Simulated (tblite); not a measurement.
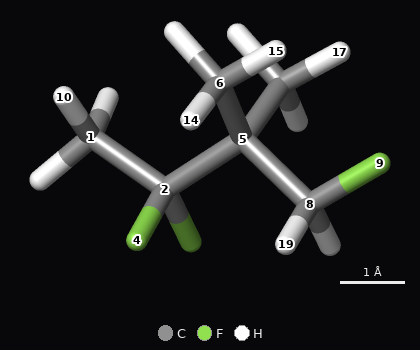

Fig. 1: The starting structure (stick view, seen at a tilt; atoms are numbered from 1 in the order of the input). Bond lengths as drawn: C–C 1.51 to 1.55 Å, C–F 1.35 to 1.36 Å and C–H 1.08 to 1.11 Å.

## Run report: C6H11F3, geometry relaxation

- system: C6H11F3, SMILES CC(F)(F)C(C)(C)CF
- method: GFN2-xTB geometry optimisation, gas phase (tblite 0.8.0)

It belongs to a series of runs on one base structure; here: constitutional isomer.

## Input file
```
{"job": {"kind": "relax", "xc": "GFN2-xTB", "basis": "xTB"}, "charge": 0, "multiplicity": 1}
C     -2.147800     0.293300    -0.030700
C     -0.970600    -0.510100    -0.517600
F     -0.962800    -0.504500    -1.866900
F     -1.175500    -1.805100    -0.158800
C      0.419500    -0.075000    -0.000400
C      0.507500    -0.151400     1.522900
C      0.746900     1.364400    -0.460800
C      1.459600    -1.027700    -0.613300
F      2.706500    -0.682000    -0.199700
H     -2.267400     0.258600     1.062000
H     -3.078800    -0.122000    -0.457400
H     -2.100300     1.334700    -0.354400
H     -0.171900     0.561400     2.017500
H      0.266300    -1.154800     1.885000
H      1.521400     0.092700     1.876400
H      0.664000     1.465100    -1.532700
H      1.766900     1.647600    -0.168300
H      0.068500     2.085600    -0.000100
H      1.285600    -2.065300    -0.299900
H      1.457000    -0.994600    -1.705600
```

The first line tells a small driver script what to run in tblite; the rest is the geometry in Å.

Machine: 1 CPU thread, shared host.

Run as:
```bash
OMP_NUM_THREADS=1 python <driver script> task.json out
```

## What the program printed
```
step      E/eV     max force
  0    -889.19410    1.257
  1    -889.24555    0.343
  2    -889.25348    0.147
  3    -889.25738    0.153
  4    -889.26103    0.144
  5    -889.26294    0.095
  6    -889.26411    0.088
  7    -889.26500    0.087
  8    -889.26569    0.066
  9    -889.26604    0.036
 10    -889.26625    0.035
 11    -889.26648    0.044
 12    -889.26684    0.062
 13    -889.26732    0.064
 14    -889.26780    0.059
 15    -889.26825    0.048
 16    -889.26871    0.052
 17    -889.26919    0.061
 18    -889.26962    0.047
 19    -889.26994    0.046
 20    -889.27022    0.046
 21    -889.27054    0.061
 22    -889.27088    0.050
 23    -889.27120    0.044
 24    -889.27150    0.039
 25    -889.27177    0.044
 26    -889.27199    0.037
 27    -889.27216    0.033
 28    -889.27228    0.029
 29    -889.27240    0.033
 30    -889.27249    0.032
 31    -889.27255    0.016
 32    -889.27257    0.010
 33    -889.27258    0.009
```

## Trajectory as extended XYZ (Å, eV, eV/Å), 5 of the 34 frames kept, from step=0 to step=33
```
20
Properties=species:S:1:pos:R:3:forces:R:3 step=0 energy=-889.19410
C    -2.1478    0.2933   -0.0307   -1.1460   0.4250   0.2940
C    -0.9706   -0.5101   -0.5176    0.2390   0.4010   0.7510
F    -0.9628   -0.5045   -1.8669   -0.0060  -0.1050  -0.6200
F    -1.1755   -1.8051   -0.1588   -0.0300  -0.5180  -0.0420
C     0.4195   -0.0750   -0.0004    0.3950   0.6230  -0.0630
C     0.5075   -0.1514    1.5229   -0.0550   0.1160   0.6700
C     0.7469    1.3644   -0.4608   -0.0100   0.0900   0.3900
C     1.4596   -1.0277   -0.6133   -0.3250  -0.3010  -0.0390
F     2.7065   -0.6820   -0.1997    0.3910   0.0530   0.0880
H    -2.2674    0.2586    1.0620    0.2860  -0.0580  -0.4340
H    -3.0788   -0.1220   -0.4574    0.4700   0.0200   0.0790
H    -2.1003    1.3347   -0.3544    0.1930  -0.1920   0.0460
H    -0.1719    0.5614    2.0175    0.2050  -0.2580  -0.3290
H     0.2663   -1.1548    1.8850   -0.0040   0.1300  -0.1280
H     1.5214    0.0927    1.8764   -0.3210  -0.1250  -0.3490
H     0.6640    1.4651   -1.5327   -0.0290  -0.0840  -0.2660
H     1.7669    1.6476   -0.1683   -0.3030  -0.2860  -0.0640
H     0.0685    2.0856   -0.0001    0.0630  -0.1440  -0.0020
H     1.2856   -2.0653   -0.2999    0.0090   0.0730   0.0890
H     1.4570   -0.9946   -1.7056   -0.0230   0.1410  -0.0730
20
Properties=species:S:1:pos:R:3:forces:R:3 step=8 energy=-889.26569
C    -2.1669    0.3044   -0.0256    0.0050   0.0040   0.0110
C    -0.9667   -0.4975   -0.4965   -0.0040  -0.0030   0.0020
F    -0.9622   -0.5040   -1.8669    0.0060  -0.0120  -0.0480
F    -1.1655   -1.8117   -0.1604   -0.0010  -0.0320   0.0020
C     0.4255   -0.0575    0.0059    0.0310   0.0390   0.0440
C     0.5027   -0.1497    1.5316   -0.0050  -0.0040   0.0200
C     0.7366    1.3675   -0.4565    0.0100   0.0170  -0.0080
C     1.4560   -1.0232   -0.6073    0.0020   0.0030   0.0000
F     2.7238   -0.6923   -0.2033   -0.0010   0.0270   0.0160
H    -2.2461    0.2575    1.0555    0.0020  -0.0010  -0.0080
H    -3.0606   -0.1352   -0.4662    0.0320   0.0160   0.0150
H    -2.0821    1.3357   -0.3528    0.0100  -0.0220   0.0000
H    -0.1740    0.5606    2.0003    0.0330  -0.0040   0.0010
H     0.2548   -1.1538    1.8698   -0.0240   0.0180  -0.0070
H     1.5179    0.0810    1.8484   -0.0390  -0.0230  -0.0040
H     0.6532    1.4484   -1.5384   -0.0360   0.0040   0.0140
H     1.7558    1.6167   -0.1703   -0.0110  -0.0020  -0.0190
H     0.0652    2.0849    0.0089    0.0230  -0.0080  -0.0080
H     1.2793   -2.0513   -0.2800   -0.0210  -0.0220   0.0080
H     1.4482   -0.9698   -1.6992   -0.0110   0.0050  -0.0280
20
Properties=species:S:1:pos:R:3:forces:R:3 step=16 energy=-889.26871
C    -2.1552    0.3014   -0.0248   -0.0190  -0.0050  -0.0080
C    -0.9605   -0.5035   -0.4988   -0.0200  -0.0050  -0.0040
F    -0.9543   -0.5150   -1.8695   -0.0060   0.0320  -0.0400
F    -1.1558   -1.8192   -0.1665   -0.0090  -0.0160   0.0420
C     0.4248   -0.0538    0.0082    0.0100   0.0300   0.0390
C     0.4943   -0.1512    1.5341    0.0090   0.0060   0.0170
C     0.7328    1.3707   -0.4592   -0.0120   0.0090  -0.0020
C     1.4545   -1.0176   -0.6047    0.0050   0.0110   0.0080
F     2.7196   -0.6819   -0.1985    0.0250  -0.0200  -0.0060
H    -2.2321    0.2547    1.0566    0.0050   0.0030  -0.0210
H    -3.0503   -0.1340   -0.4636   -0.0160   0.0150   0.0030
H    -2.0614    1.3311   -0.3543   -0.0140  -0.0160   0.0110
H    -0.1617    0.5748    2.0081    0.0080  -0.0090  -0.0270
H     0.2190   -1.1508    1.8655   -0.0070   0.0320   0.0030
H     1.5131    0.0539    1.8545   -0.0090  -0.0330  -0.0010
H     0.6183    1.4495   -1.5385    0.0080   0.0120   0.0150
H     1.7598    1.6155   -0.1964   -0.0280  -0.0110  -0.0360
H     0.0766    2.0934    0.0190    0.0130  -0.0140   0.0160
H     1.2716   -2.0449   -0.2772    0.0330  -0.0170   0.0020
H     1.4418   -0.9623   -1.6969    0.0250  -0.0050  -0.0120
20
Properties=species:S:1:pos:R:3:forces:R:3 step=25 energy=-889.27177
C    -2.1528    0.2981   -0.0274   -0.0010   0.0090   0.0010
C    -0.9577   -0.5076   -0.5013   -0.0150  -0.0020   0.0000
F    -0.9497   -0.5185   -1.8720   -0.0060  -0.0020  -0.0220
F    -1.1514   -1.8219   -0.1628   -0.0070  -0.0180   0.0000
C     0.4279   -0.0542    0.0083   -0.0080   0.0260   0.0350
C     0.4867   -0.1524    1.5352    0.0110   0.0010   0.0140
C     0.7251    1.3725   -0.4619    0.0040   0.0000  -0.0010
C     1.4656   -1.0143   -0.6015   -0.0210   0.0190   0.0080
F     2.7311   -0.6780   -0.1948   -0.0140   0.0130   0.0060
H    -2.2226    0.2494    1.0540   -0.0120   0.0140  -0.0030
H    -3.0558   -0.1267   -0.4611    0.0300  -0.0230  -0.0050
H    -2.0556    1.3272   -0.3559   -0.0060   0.0110   0.0140
H    -0.1415    0.6015    2.0036    0.0160  -0.0050  -0.0220
H     0.1659   -1.1376    1.8683   -0.0050   0.0140  -0.0120
H     1.5109    0.0051    1.8643    0.0000   0.0020  -0.0130
H     0.5686    1.4608   -1.5353    0.0040  -0.0030   0.0130
H     1.7632    1.6102   -0.2426   -0.0110  -0.0040  -0.0040
H     0.0934    2.0962    0.0475    0.0170  -0.0260   0.0080
H     1.2886   -2.0428   -0.2739    0.0070  -0.0070  -0.0090
H     1.4551   -0.9563   -1.6936    0.0160  -0.0170  -0.0100
20
Properties=species:S:1:pos:R:3:forces:R:3 step=33 energy=-889.27258
C    -2.1525    0.2988   -0.0276   -0.0030  -0.0010   0.0000
C    -0.9579   -0.5078   -0.5015   -0.0040   0.0000   0.0000
F    -0.9512   -0.5196   -1.8727   -0.0010   0.0030  -0.0030
F    -1.1540   -1.8223   -0.1632    0.0010  -0.0020   0.0010
C     0.4278   -0.0555    0.0078   -0.0030   0.0060   0.0060
C     0.4865   -0.1522    1.5342    0.0010  -0.0010   0.0030
C     0.7238    1.3710   -0.4613    0.0030   0.0020  -0.0020
C     1.4680   -1.0133   -0.6008   -0.0050   0.0040   0.0030
F     2.7303   -0.6703   -0.1894   -0.0020   0.0000   0.0010
H    -2.2262    0.2521    1.0536   -0.0010  -0.0060   0.0010
H    -3.0508   -0.1323   -0.4640   -0.0010   0.0010  -0.0020
H    -2.0588    1.3293   -0.3533    0.0010  -0.0050  -0.0080
H    -0.1305    0.6129    1.9982    0.0070   0.0000   0.0000
H     0.1491   -1.1311    1.8678    0.0030   0.0010   0.0040
H     1.5128   -0.0090    1.8624    0.0000  -0.0010  -0.0060
H     0.5531    1.4636   -1.5317   -0.0010   0.0060   0.0010
H     1.7650    1.6059   -0.2556    0.0010  -0.0040   0.0030
H     0.1013    2.0920    0.0620    0.0050  -0.0010  -0.0020
H     1.2954   -2.0431   -0.2744    0.0000   0.0000   0.0020
H     1.4634   -0.9583   -1.6934   -0.0010   0.0000  -0.0010
```

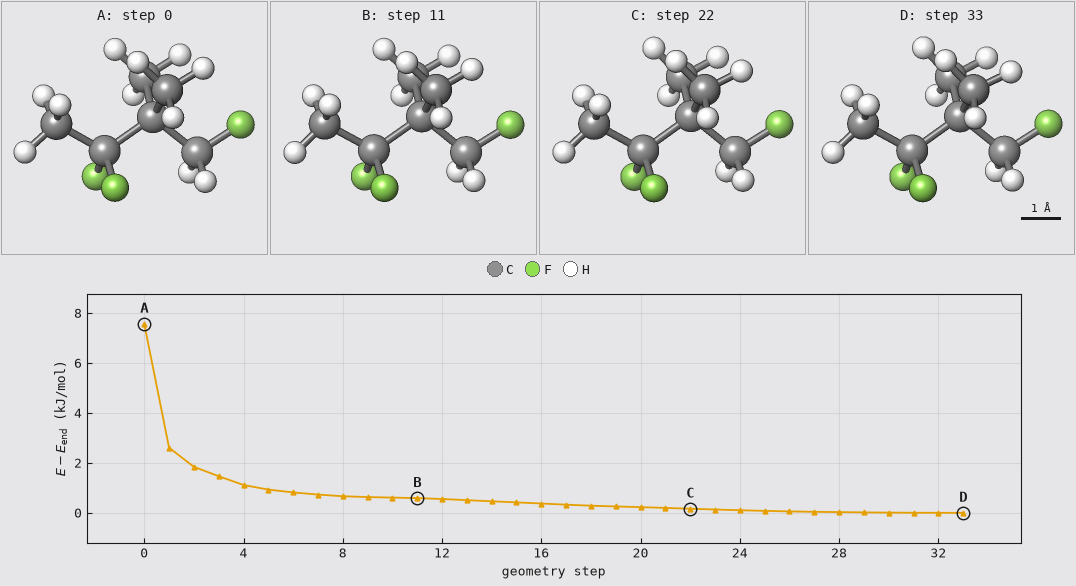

Fig. 2: Frames of the relaxation (ball-and-stick view, seen at a tilt) above the curves, on which the letters mark them (steps are counted from 0).

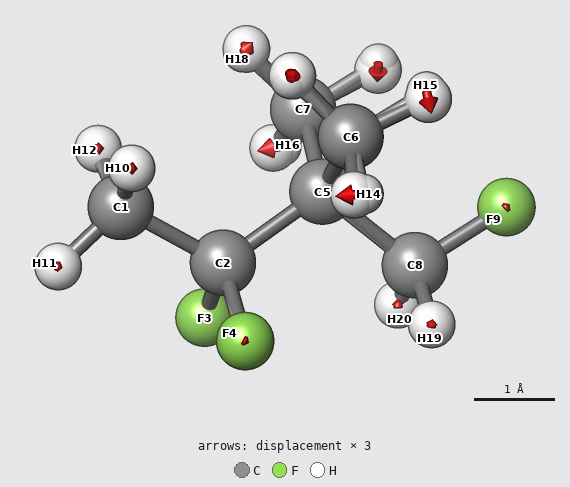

Fig. 3: Start (faint) and end (solid) with the displacements as red arrows, magnified 3 times (ball-and-stick view, seen at a tilt). The two geometries are laid on each other by the best rigid fit. The atom that moves furthest after the best rigid fit is H14 (0.12 Å). Largest moves by element: H 0.12 Å, F 0.03 Å, C 0.02 Å. Among the contacts that change: C2–F3 1.349 → 1.371 Å, C1–H11 1.105 → 1.088 Å, C5–C7 1.546 → 1.531 Å, C1–H10 1.100 → 1.085 Å. Among the angles that change: C2–C1–H10 112.9° → 110.0°, H10–C1–H11 106.3° → 109.1°, C2–C1–H12 112.3° → 110.1°. After 33 geometry steps the energy has fallen by 7.57 kJ/mol. The largest force component goes from 1.1 to 0.008 eV/Å. (Atoms are counted from 1 in the order of the input.)

## Summary

| quantity | value |
| --- | --- |
| outcome | converged |
| total energy | −889.2726 eV |
| peak memory | 0.18 GiB |

Cost: the GFN2-xTB geometry optimisation behind this (20 atoms in its input) took 0.22 s of wall time on one thread of Arm Neoverse V1. The machine was shared with other jobs, which can slow a run.
